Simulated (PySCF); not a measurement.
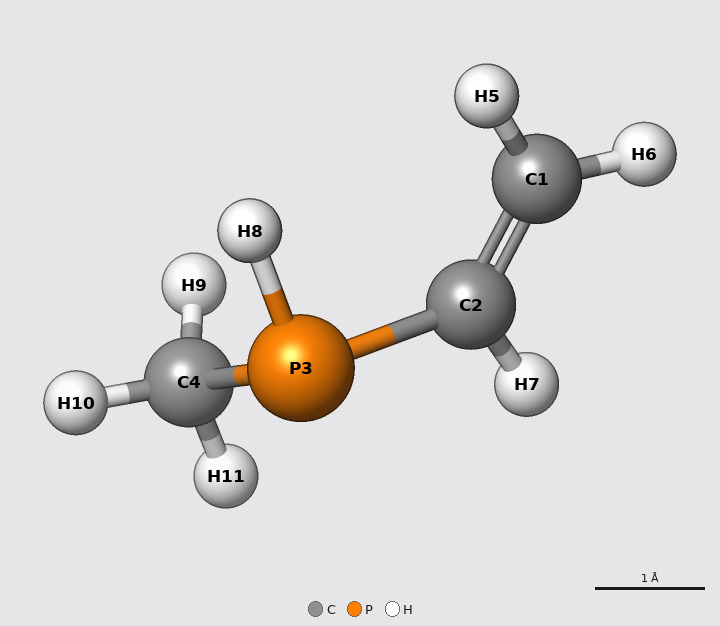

The atoms are numbered. The computed structure is the end point of a PBE0-D3(BJ)/def2-SVP optimisation. No frequency run is at hand to confirm it as a minimum.

List the bonds and their lengths.

```
  bond  length (Å)   order
 C1–C2       1.336  double
 C1–H5       1.095  single
 C1–H6       1.095  single
 C2–P3       1.821  single
 C2–H7       1.099  single
 P3–C4       1.857  single
 P3–H8       1.429  single
 C4–H9       1.099  single
C4–H10       1.100  single
C4–H11       1.100  single
```

Run time: the PBE0-D3(BJ)/def2-SVP geometry optimisation behind this (11 atoms in its input) took 16 s on one thread of Arm Neoverse V1, with a peak memory of 0.38 GiB. The host was shared with other jobs.
